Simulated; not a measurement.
# Single-point calculation, with input and output: Mn2Rh

The run: single-point calculation of Mn2Rh (P4₂/mnm, 6 atoms in the cell). Method and program: DFT, revPBE, plane waves, PAW, spin-polarised.

The structure was made by swapping elements on the sites of another compound; it need not be a known phase. Figures and captions count atoms from 1; the log counts them from 0 in places.

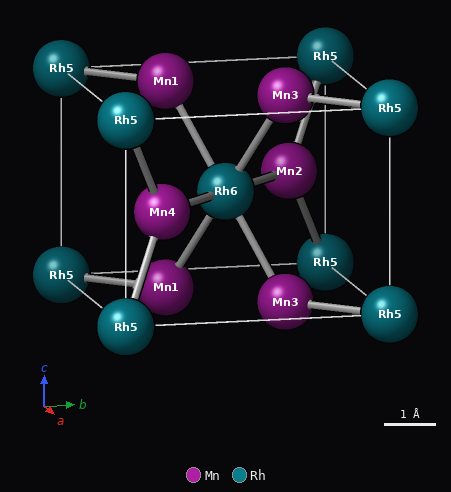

The structure (ball-and-stick view of the cell of the calculation, seen slightly off an axis; atoms are numbered from 1 in the order of the input).

The input
```yaml
crystal:
  lattice:
    - [5.3752857561, 0.0, 0.0]
    - [0.0, 5.3752857561, 0.0]
    - [0.0, 0.0, 4.1667184053]
  atoms:
    - { symbol: Mn, position: [0.3175691173, 0.3175691173, 0.0], spin: 4.22 }
    - { symbol: Mn, position: [0.1824308827, 0.8175691173, 0.5], spin: 4.22 }
    - { symbol: Mn, position: [0.6824308827, 0.6824308827, 0.0], spin: 4.22 }
    - { symbol: Mn, position: [0.8175691173, 0.1824308827, 0.5], spin: 4.22 }
    - { symbol: Rh, position: [0.0, 0.0, 0.0], spin: 0.42 }
    - { symbol: Rh, position: [0.5, 0.5, 0.5], spin: 0.42 }
basis:
  ecutwfc: 420
kpoints:
  mp_grid: { grid: [8, 8, 10] }
hamiltonian:
  xc: revpbe
scf:
  occupations: { method: gaussian, width: 0.1 }
output:
  forces: true
  eigenvalues: true
  stress: true
magnetization:
  spin_polarized: true
```

Run as:
```bash
dft run input.yaml --threads 1 --pin off --max-ram 2560MiB --backend cpu --events-out ev --progress --plain --runs-dir out
```

Log
```
Engine: dft, aarch64-unknown-linux-gnu
Pseudopotentials: kind: paw
Pseudopotential: Mn, paw, valence charge 15, recommended cutoff 420 eV (normal), Mn.paw
Pseudopotential: Rh, paw, valence charge 17, recommended cutoff 420 eV (normal), Rh.paw
Functional definition: revPBE
  parameter kappa = 1.245
  parameter beta = 0.06672455060314922
  exchange = pbe_x(kappa = kappa, mu = beta*pi^2/3)
  correlation = pbe_c(beta = beta)
Crystal: 6 atoms, lattice volume = 120.392 Å³
Basis set: ecut = 420 eV, 2373 PW (Γ), exchange–correlation on 72×72×60 points (8 copies of the dense FFT grid, shifted against one another)
Bands: 68, of which v1, the nominal top of the filled ones, is band 47 counted from 1 (46 counted from 0)
Symmetry: 16 space group operations
Space group: P42/mnm (ITA 136), of the structure as read, at distance tolerance 4.9e-5 Å
Magnetic group: BNS 136.495 (UNI 1155), of the structure as read, at distance tolerance 4.9e-5 Å
k-points: 90 of 640
Non-local potential: Mn, projectors of the file, l = 0: 3, l = 1: 2, l = 2: 3, l = 3: 1
Non-local potential: Rh, projectors of the file, l = 0: 3, l = 1: 2, l = 2: 2, l = 3: 1
PAW form: soft (Blöchl's): semilocal exchange-correlation on the pseudo side does not see the compensation charge
PAW frozen core: Mn, regenerated for the run's functional, and the local potential with it (the file was generated under x = pbe(κ = 0.804, μ = 0.2195149727645171), c = pbe(β = 0.06672455060314922))
PAW frozen core: Rh, regenerated for the run's functional, and the local potential with it (the file was generated under x = pbe(κ = 0.804, μ = 0.2195149727645171), c = pbe(β = 0.06672455060314922))
PAW one-centre angular grid: Mn, 590 points (default); XC on 64 Gauss nodes
PAW one-centre angular grid: Rh, 590 points (default); XC on 64 Gauss nodes
Initial density: superposition of atomic densities (chi_scale 0.1, normalization cell, long waves kept (reshape's long-wave potential 0.00 eV rms))
Starting moments: Σ|m| = 17.72 μB on 6 of 6 sites
Initial wavefunctions: pseudopotential atomic-orbital guess
Functional: x = revpbe(κ = 1.245, μ = 0.2195149727645171), c = pbe(β = 0.06672455060314922)
SCF iter   1: F=—  HF=-28422.026201 eV  |F-HF|=—  |Δ(HF+E_count)|=         —  Δρ=6.83e-2 (↑6.83e-2 ↓5.60e-2)  dr2=2.00e1  dr2_m=3.33e-1  M=16.721 μB ∫|m|=16.798 μB  β_m=0.30  ethr=3.10e-3  ⟨swp⟩=5.6  Hψ=39636  notcnv=0  defer=153
Mixer restart at iter 1: flushing history
preconditioner: auto → Kerker (q_TF=auto, 2.618 Å⁻¹)  [metal: Δε(μ)=0.008 eV  Ē_g=6.335 eV  σ=0.100 eV  W_gap=0.04  n_scr=38 (ndim 8)  ℏωp=23.0 eV  f_vac=0.000  D(μ)=6.09/eV (n_scr^D=64)]
spin=Collinear: Kerker preconditioning applied to the charge; magnetization (m = ρ↑ − ρ↓) channel mixes plain (no charge-response kernel on spin).
SCF iter   2: F=—  HF=-28420.621602 eV  |F-HF|=—  |Δ(HF+E_count)|=    1.40e0  Δρ=2.97e-2 (↑2.97e-2 ↓2.92e-2)  dr2=4.67e0  dr2_m=1.29e-1  M=16.729 μB ∫|m|=16.817 μB  β_m=0.41  ethr=3.10e-3  ⟨swp⟩=3.4  Hψ=23762  notcnv=0  defer=1328
SCF iter   3: F=—  HF=-28420.483473 eV  |F-HF|=—  |Δ(HF+E_count)|=   1.38e-1  Δρ=9.76e-3 (↑9.76e-3 ↓8.59e-3)  dr2=3.77e-1  dr2_m=2.24e-2  M=17.015 μB ∫|m|=17.098 μB  β_m=0.58  ethr=3.10e-3  ⟨swp⟩=2.4  Hψ=20791  notcnv=0  defer=1333
SCF iter   4: F=—  HF=-28420.712154 eV  |F-HF|=—  |Δ(HF+E_count)|=   2.29e-1  Δρ=6.31e-3 (↑6.31e-3 ↓4.93e-3)  dr2=2.20e-1  dr2_m=6.82e-3  M=17.142 μB ∫|m|=17.234 μB  β_m=0.79  ethr=4.01e-4  ⟨swp⟩=2.0  Hψ=16544  notcnv=0  defer=1342
SCF iter   5: F=—  HF=-28420.800999 eV  |F-HF|=—  |Δ(HF+E_count)|=   8.88e-2  Δρ=2.63e-3 (↑2.63e-3 ↓2.28e-3)  dr2=5.84e-2  dr2_m=2.06e-3  M=17.256 μB ∫|m|=17.360 μB  β_m=0.90  ethr=2.34e-4  ⟨swp⟩=2.0  Hψ=18439  notcnv=0  defer=1342
SCF iter   6: F=—  HF=-28420.789237 eV  |F-HF|=—  |Δ(HF+E_count)|=   1.18e-2  Δρ=1.46e-3 (↑1.07e-3 ↓1.46e-3)  dr2=8.16e-3  dr2_m=2.68e-4  M=17.255 μB ∫|m|=17.370 μB  β_m=0.95  ethr=6.22e-5  ⟨swp⟩=2.0  Hψ=18796  notcnv=0  defer=1340
SCF iter   7: F=—  HF=-28420.792146 eV  |F-HF|=—  |Δ(HF+E_count)|=   2.91e-3  Δρ=8.73e-4 (↑8.73e-4 ↓6.44e-4)  dr2=1.94e-3  dr2_m=3.35e-4  M=17.234 μB ∫|m|=17.351 μB  β_m=0.97  ethr=8.68e-6  ⟨swp⟩=1.7  Hψ=15636  notcnv=0  defer=1335
SCF iter   8: F=—  HF=-28420.792566 eV  |F-HF|=—  |Δ(HF+E_count)|=   4.20e-4  Δρ=2.67e-4 (↑2.67e-4 ↓1.50e-4)  dr2=1.34e-4  dr2_m=1.04e-5  M=17.227 μB ∫|m|=17.344 μB  β_m=0.99  ethr=2.07e-6  ⟨swp⟩=2.0  Hψ=16432  notcnv=0  defer=1335
SCF iter   9: F=—  HF=-28420.792560 eV  |F-HF|=—  |Δ(HF+E_count)|=   6.60e-6  Δρ=1.06e-4 (↑1.06e-4 ↓9.20e-5)  dr2=3.43e-5  dr2_m=4.93e-6  M=17.233 μB ∫|m|=17.349 μB  β_m=0.99  ethr=1.42e-7  ⟨swp⟩=2.5  Hψ=19081  notcnv=0  defer=1335
SCF iter  10: F=—  HF=-28420.792554 eV  |F-HF|=—  |Δ(HF+E_count)|=   5.63e-6  Δρ=2.23e-5 (↑1.55e-5 ↓2.23e-5)  dr2=1.73e-6  dr2_m=3.90e-8  M=17.232 μB ∫|m|=17.348 μB  β_m=1.00  ethr=3.65e-8  ⟨swp⟩=2.0  Hψ=16302  notcnv=0  defer=1335
SCF iter  11: F=—  HF=-28420.792555 eV  |F-HF|=—  |Δ(HF+E_count)|=   9.64e-7  Δρ=8.04e-6 (↑5.95e-6 ↓8.04e-6)  dr2=2.87e-7  dr2_m=9.41e-9  M=17.232 μB ∫|m|=17.349 μB  β_m=1.00  ethr=1.84e-9  ⟨swp⟩=2.0  Hψ=16354  notcnv=0  defer=1335
SCF iter  12: F=—  HF=-28420.792555 eV  |F-HF|=—  |Δ(HF+E_count)|=   4.80e-8  Δρ=1.39e-6 (↑1.39e-6 ↓1.19e-6)  dr2=5.36e-9  dr2_m=2.65e-10  M=17.232 μB ∫|m|=17.349 μB  β_m=1.00  ethr=3.05e-10  ⟨swp⟩=2.0  Hψ=16376  notcnv=0  defer=1335
SCF iter  13: F=-28420.792555 eV  HF=-28420.792555 eV  |F-HF|=8.93e-9  |Δ(HF+E_count)|=   4.62e-9  Δρ=1.55e-6 (↑1.18e-6 ↓1.55e-6)  dr2=1.03e-8  dr2_m=6.63e-11  M=17.232 μB ∫|m|=17.349 μB  ethr=5.70e-12  ⟨swp⟩=7.9  Hψ=54053  notcnv=0
SCF 1 converged in 13 iterations: F = -28420.792555 eV  dr2 = 1.03e-8
  greatest PAW one-centre occupation: 1.002 electrons in one spin orbital (limit 2), on the Mn atom at site 3 (counted from 0), in its partial waves of l = 1
```

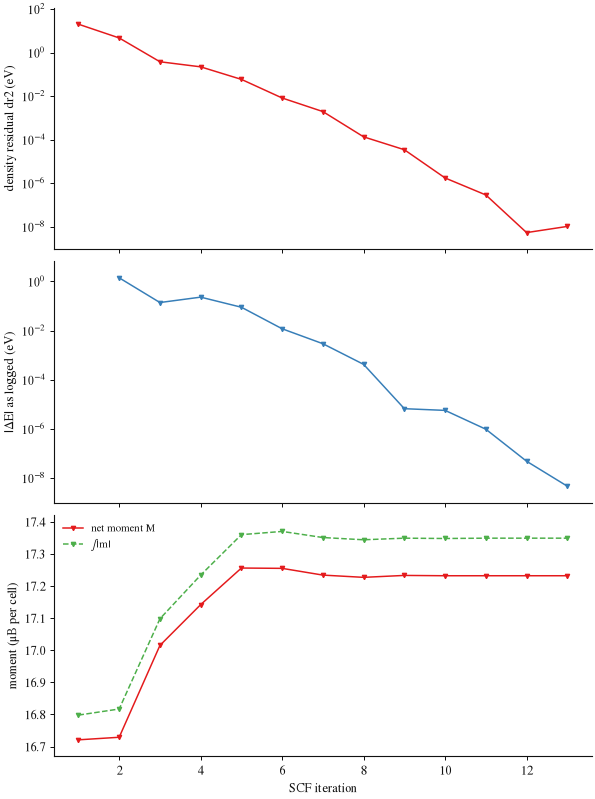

Convergence of the self-consistent field: density residual dr2, size of the energy change and magnetic moment against the SCF iteration. The residual falls almost steadily, with no more than small rises. The net moment goes from 16.7 to 17.2 μB per cell.

```
WARN: an SCF from ferrimagnetic starting moments (-4.22, -4.22, 4.22, 4.22, 0.42, 0.42 Bohr magnetons, atom by atom) was not made, by what the run has read of turns of its moments that order reads lower: the deck asks for what bars it, or types moments that do (magnetization.spin_polarized, in the input reference, names some of the keys), or the run goes by scf.lower_state_search: light, the default, which as a rule tries one only behind a close that has lost an order of both signs, or on which an open d or half-filled 4f shell of a PAW file has lost a moment that was set nearer to Hund's than to what is left; or, under a Hubbard U, one that names an f shell that the input leaves bare beside given moments, or a larger moment for a shell of low spin that is given one. standard, with a start from the atoms, tries one behind each close (in a relaxation, ahead of its steps or at their end). To set out from that order, type those moments (crystal.atoms[].spin; where shells were raised to Hund's moment, beside crystal.symmetry.detect: false) under scf.lower_state_search: light. The bands of the close that named these starting moments, or of the one ahead of a search that led to it (under cold or Methfessel-Paxton smearing those of the Gaussian ahead of it) read a cost of -623.78 meV for the turn to them, carried on from a small turn (-623.78 by the pairs of d shells alone)
SCF converged after 13 iterations
Magnetization: 17.2324 μB (55.6162 up, 38.3838 down)
Absolute magnetization: 17.3479 μB (∫|ρ↑−ρ↓|, with the PAW one-centre terms)
Spin contamination: 0.3889 ħ² per cell (⟨S²⟩ above its minimum at these occupations)
Per-site moments (μB) at R_I (Å): [(3.7817959535733006, 0.9958152421454552), (3.7817959535733014, 0.9958152421454552), (3.7817959535732997, 0.9958152421454552), (3.7817959535733006, 0.9958152421454552), (0.35621742787704896, 0.9958152421454552), (0.35621742787704924, 0.9958152421454552)]
Free energy (F): -28420.792555 eV
Harris-Foulkes:  -28420.792555 eV  (|F-HF|=8.93e-9)
Internal energy: -28420.766661 eV  (E = F + TS)
E sigma→0 (E₀):  -28420.779608 eV
Entropy (-TS):   -0.025894 eV (-4.316 meV/atom)
Fermi energy:    11.231402 eV
--- Per-component energies (eV) ---
  E_band       = -1697.035673
  E_kinetic    = 2344.873127
  E_local      = -14231.168582  (includes V_loc(G=0)·N_el)
  E_nonlocal   = 1712.405422
  E_hartree    = 5683.876872
  E_xc         = -886.655242
  E_vxc        = -1121.273868  (∫ρ·V_xc dr)
  E_paw        = -12420.840439  (= ΣΔE_a)
  E_vpaw       = -1769.624091  (= ΣTr[D̂ρ^β])
  E_aug_tail   = 0.001788  (compensation charges beyond the density's cutoff)
  E_ewald      = -10622.967755
  E_core_change = -0.291852  (= ΣΔE_core)
  E_smearing   = -0.025894  (= −TS)
  E_closure    = -0.000000  (closes the sum)
  Σ components = -28420.792555   (vs F -28420.792555, Δ=0.00e0)
--- Forces (eV/Å), atoms counted from 1 ---
  atom   1  Mn    -0.01758784    -0.01758784    -0.00000000
  atom   2  Mn     0.01758784    -0.01758784     0.00000000
  atom   3  Mn     0.01758784     0.01758784     0.00000000
  atom   4  Mn    -0.01758784     0.01758784    -0.00000000
  atom   5  Rh     0.00000000    -0.00000000     0.00000000
  atom   6  Rh     0.00000000    -0.00000000    -0.00000000
  max |Σ_I F_I| component: 1.39e-17 eV/Å
--- Stress (GPa, compression-positive) ---
        2.216529       0.000000      -0.000000
        0.000000       2.216529       0.000000
       -0.000000       0.000000       2.501816
  P = ⅓ Tr σ = 2.3116 GPa (23.116 kbar)
--- Band table (eV; the first three rows and the last of 180) ---
  k-point 0 ↑: bands = ["-70.0195", "-70.0162", "-70.0110", "-70.0110", "-66.7863", "-66.7841", "-38.8076", "-38.8076", "-38.8073", "-38.7977", "-38.7055", "-38.6948", "-38.6893", "-38.6875", "-38.6789", "-38.6789", "-38.6447", "-38.6447", "-34.8125", "-34.8043", "-34.7585", "-34.7585", "-34.6106", "-34.6106", "4.8255", "6.4663", "7.3272", "7.4219", "7.4219", "7.6132", "7.8808", "7.9052", "7.9052", "8.0090", "8.1116", "8.1647", "8.4478", "8.4478", "8.5113", "8.6086", "9.0264", "9.0550", "9.0550", "9.2108", "9.2108", "9.3447", "9.3919", "9.8427", "9.8427", "9.9075", "10.2164", "10.6970", "11.1962", "11.2446", "11.2446", "11.8644", "11.8644", "12.0098", "13.5653", "13.7809", "16.1168", "16.1168", "18.2303", "19.5243", "20.0572", "20.1258", "20.5465", "21.2511"]
  k-point 1 ↑: bands = ["-70.0194", "-70.0162", "-70.0110", "-70.0110", "-66.7864", "-66.7842", "-38.8076", "-38.8076", "-38.8070", "-38.7980", "-38.7049", "-38.6943", "-38.6912", "-38.6856", "-38.6796", "-38.6796", "-38.6446", "-38.6446", "-34.8130", "-34.8052", "-34.7585", "-34.7585", "-34.6099", "-34.6099", "4.9243", "6.4854", "7.3350", "7.3350", "7.3572", "7.6609", "7.8257", "7.8387", "8.0222", "8.0317", "8.0317", "8.3522", "8.3522", "8.3573", "8.3971", "8.6063", "9.1153", "9.1153", "9.1990", "9.1990", "9.2885", "9.3615", "9.4223", "9.8575", "9.8575", "9.9656", "10.2339", "10.7044", "11.1229", "11.1724", "11.1724", "11.9214", "11.9839", "11.9839", "13.0515", "13.8209", "16.2412", "16.2412", "18.8640", "18.8940", "19.6028", "19.9049", "19.9213", "19.9213"]
  k-point 2 ↑: bands = ["-70.0190", "-70.0163", "-70.0110", "-70.0110", "-66.7864", "-66.7845", "-38.8074", "-38.8074", "-38.8063", "-38.7986", "-38.7036", "-38.6936", "-38.6929", "-38.6836", "-38.6814", "-38.6814", "-38.6443", "-38.6443", "-34.8143", "-34.8077", "-34.7585", "-34.7585", "-34.6081", "-34.6081", "5.2136", "6.5382", "7.2168", "7.2168", "7.4408", "7.6084", "7.7427", "7.7838", "7.8659", "8.1264", "8.1277", "8.1277", "8.2737", "8.2737", "8.5936", "8.7801", "9.0966", "9.0966", "9.2784", "9.2784", "9.3795", "9.5278", "9.6250", "9.9261", "9.9261", "10.1290", "10.3246", "10.7220", "10.9168", "11.0128", "11.0128", "11.6501", "12.1013", "12.3035", "12.3035", "13.9543", "16.5356", "16.5356", "17.4257", "18.3147", "18.5671", "18.5671", "19.8539", "19.9641"]
  k-point 89 ↓: bands = ["-66.4703", "-66.4703", "-65.7540", "-65.7540", "-65.7491", "-65.7491", "-34.7957", "-34.7957", "-34.7743", "-34.7743", "-34.6488", "-34.6488", "-34.5529", "-34.5529", "-34.4022", "-34.4022", "-34.3931", "-34.3931", "-34.3821", "-34.3821", "-34.2196", "-34.2196", "-34.1631", "-34.1631", "8.1669", "8.1669", "8.2821", "8.2821", "8.3020", "8.3020", "8.6152", "8.6152", "9.1849", "9.1849", "9.8173", "9.8173", "10.7666", "10.7666", "11.0289", "11.0289", "11.7966", "11.7966", "12.6832", "12.6832", "12.8731", "12.8731", "13.0086", "13.0086", "13.1753", "13.1753", "13.2322", "13.2322", "13.3168", "13.3168", "13.6011", "13.6011", "13.6085", "13.6085", "14.6277", "14.6277", "15.0876", "15.0876", "21.6201", "21.6201", "21.7210", "21.7210", "22.6225", "22.6225"]
```

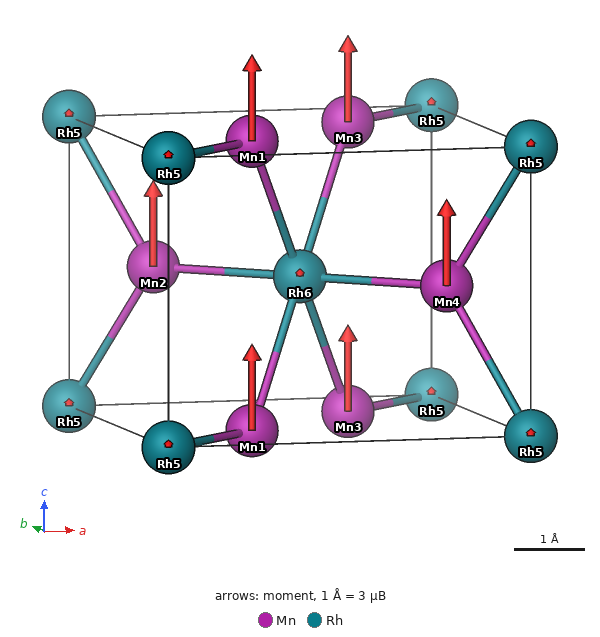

Magnetic moments of the sites as red arrows (ball-and-stick view of the cell of the calculation, seen slightly off an axis; atoms are numbered from 1 in the order of the input); small moments hardly show. The run is collinear, so the axis drawn is arbitrary. Site moments: all 4 Mn atoms (3.78 μB); Rh5, Rh6 (0.36 μB). They are counted near the atoms and needn't add up to the moment of the cell.

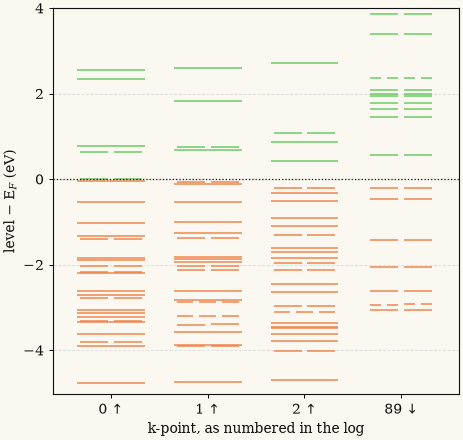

Kohn–Sham levels near the Fermi level (dotted) at the few k-points that the log prints; levels within 0.02 eV of each other stand side by side. The system is metallic on the full mesh.

Results in brief

| quantity | value |
| --- | --- |
| outcome | converged |
| space group (tolerance 0.01 Å) | P4₂/mnm (136) |
| electrons treated | 94 |
| free energy | −28420.7926 eV |
| Fermi energy | 11.231 eV |
| gap on the k-point mesh | none (metallic) |
| net moment of the cell | 17.23 μB |
| integrated absolute moment | 17.35 μB |
| pressure | 2.31 GPa |
| largest force (length of the vector) | 0.025 eV/Å |
| hardware | 1 thread of Arm Neoverse V1, 24 GiB of memory available, shared host |
| wall time | 2.1 min |
| peak memory | 1.1 GiB |

Notes

Settings chosen away from the usual ones: hamiltonian.xc set to revpbe (from pbe). The electronic state found may not be the lowest one. The program warns: another magnetic order may lie lower.
